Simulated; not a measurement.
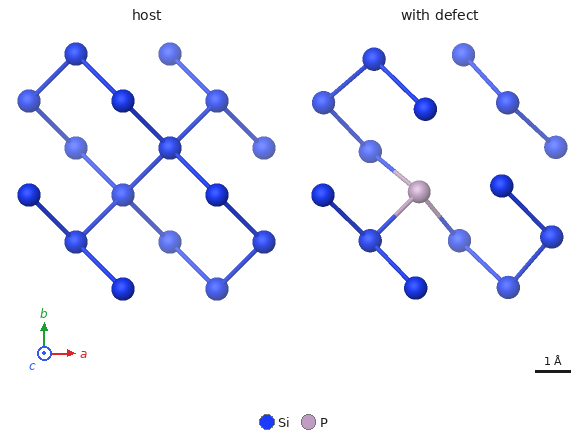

Left: perfect Si. Right: the same region with a pair of point defects, after relaxing the atoms in a supercell of 64 sites. The picture is a ball-and-stick view of the atoms within 4.6 Å of one point, in a slice 5.0 Å thick across the line of sight, seen along the c axis.

Computed with an electronic-structure code, DFT, PBEsol, PAW, plane waves. (plane-wave cutoff 420 eV; k-point mesh 1 × 1 × 1; mesh shifted by (0.25, 0.25, 0.25); collinear spin) Fermi-Dirac smearing of 0.01 eV. The axes drawn are those of the host's conventional cell.

> Which defect is it?

A silicon atom is replaced by phosphorus and a silicon atom is taken out (a vacancy), the two sites 2.4 Å apart.

The charge state of the cell is 0.

> How does the lattice respond?

In the host the Si atom has 4 Si at 2.35 Å; the P atom ends with 3 Si at 2.31 to 2.32 Å. Around the empty Si site the host had 4 Si at 2.35 Å; after relaxation the nearest atoms are 3 Si at 2.05 to 2.24 Å, 1 P at 2.19 Å. Of the host's atoms, a silicon atom moves furthest from its site, by 0.36 Å. The P atom itself moves 0.16 Å from where it was put. The cell's net moment is 1.00 μB.

Timing: the PBEsol relaxation behind this (63 atoms in its input) took 29 s of wall time on one NVIDIA H100 GPU, with 2 threads of AMD EPYC 7R13. Command: `dft run in.yaml --threads 2 --pin off --max-ram 20900MiB --runs-dir r --events-out ev --progress --plain --backend cuda --devices 0, --max-vram 18GiB`. The machine was shared with other jobs. The program was a development build.
